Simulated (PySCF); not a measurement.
**C4H7FS2Si (SMILES F/C=C/[SiH]1SCCS1): density, localisation and related maps**

```yaml
atoms:
  - { symbol: F, position_ang: [3.8632, 0.3274, 1.0085] }
  - { symbol: C, position_ang: [2.6623, -0.0826, 0.5837] }
  - { symbol: C, position_ang: [2.2042, 0.2093, -0.6210] }
  - { symbol: Si, position_ang: [0.5382, -0.3571, -1.2542] }
  - { symbol: S, position_ang: [-0.8471, 1.2602, -1.5666] }
  - { symbol: C, position_ang: [-1.8951, 0.8805, -0.1163] }
  - { symbol: C, position_ang: [-2.0928, -0.6087, 0.0382] }
  - { symbol: S, position_ang: [-0.4925, -1.4561, 0.2779] }
  - { symbol: H, position_ang: [2.1485, -0.6689, 1.3327] }
  - { symbol: H, position_ang: [2.8234, 0.8035, -1.2768] }
  - { symbol: H, position_ang: [0.6128, -1.1217, -2.4907] }
  - { symbol: H, position_ang: [-2.8475, 1.3806, -0.2894] }
  - { symbol: H, position_ang: [-1.4167, 1.3079, 0.7651] }
  - { symbol: H, position_ang: [-2.5746, -1.0369, -0.8407] }
  - { symbol: H, position_ang: [-2.6907, -0.8294, 0.9220] }
```

Geometry: GFN2-xTB.

Computed with wB97X-D/def2-SVPD, SCF density, gas phase (PySCF 2.14.0).

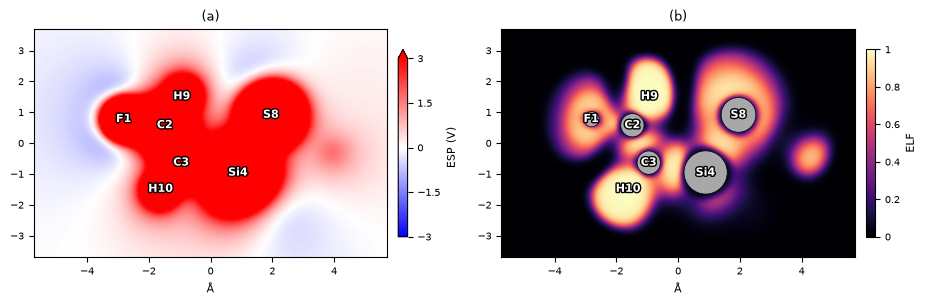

Figure 1. (a) molecular electrostatic potential; (b) ELF on the plane of atoms C3, C2 and H9. Grey discs cover the atomic cores in the ELF map.

**What does the map show?**

Atoms in the plane: F, C, Si, S and H.
C–C (1.32 Å): the ELF peaks at about 0.95 between the atoms: a multiple bond.
C–F (1.34 Å): the ELF peaks at about 0.85 between the atoms; a shared but strongly polarised pair.
C–Si (1.87 Å): the ELF peaks at about 0.95 between the atoms; localised, covalent bonding.
Si–S (2.15 Å): the ELF peaks at about 0.95 between the atoms; localised, covalent bonding.
C–H (1.08 Å): the ELF climbs to about 1 towards the hydrogen, as it does in any bond to H: a covalent bond by its length.
The ELF also peaks beside F1 and S8, away from the bonds: lone-pair regions.
In this plane, outside the dense part of the molecule, the potential is most negative (−0.7 V) near F1.

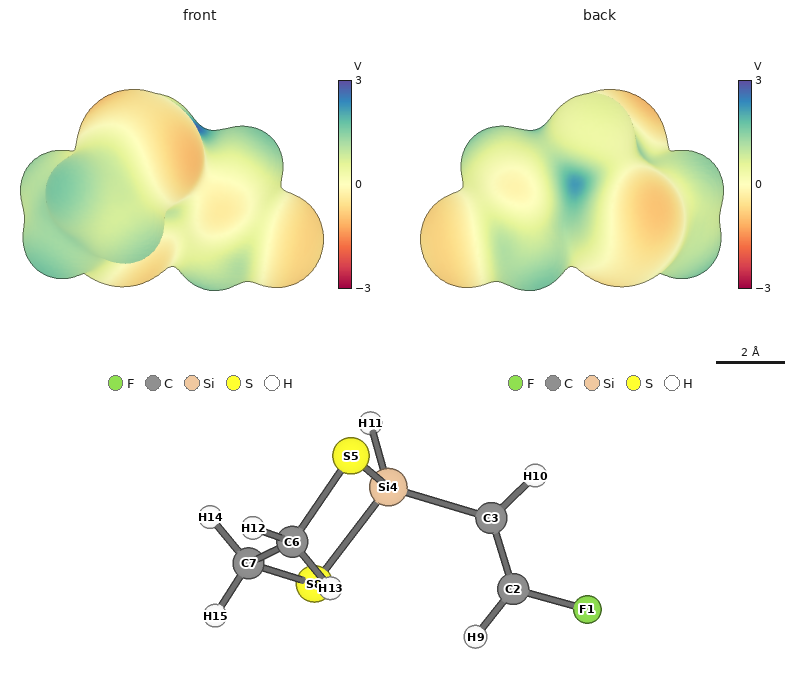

Figure 2. The electrostatic potential painted on the density surface at 0.004 e/bohr³, seen from the front and from behind; red is negative and blue positive. The bare structure is drawn below in the same view.

**Which sites attract a positive test charge, and which a negative one?**

A positive charge is drawn to the negative regions and a negative charge to the positive ones. The most negative region (about −1.0 V) lies over S5, the most positive (about +2.4 V) over Si4.

**What dipole moment does the calculation give?**

Its dipole moment is 1.89 D.

The TDDFT wB97X-D/def2-SVPD run behind this (15 atoms in its input) needed 68 s of wall time on one thread of Arm Neoverse V2, with a peak memory of 1 GiB. The host was shared with other jobs.
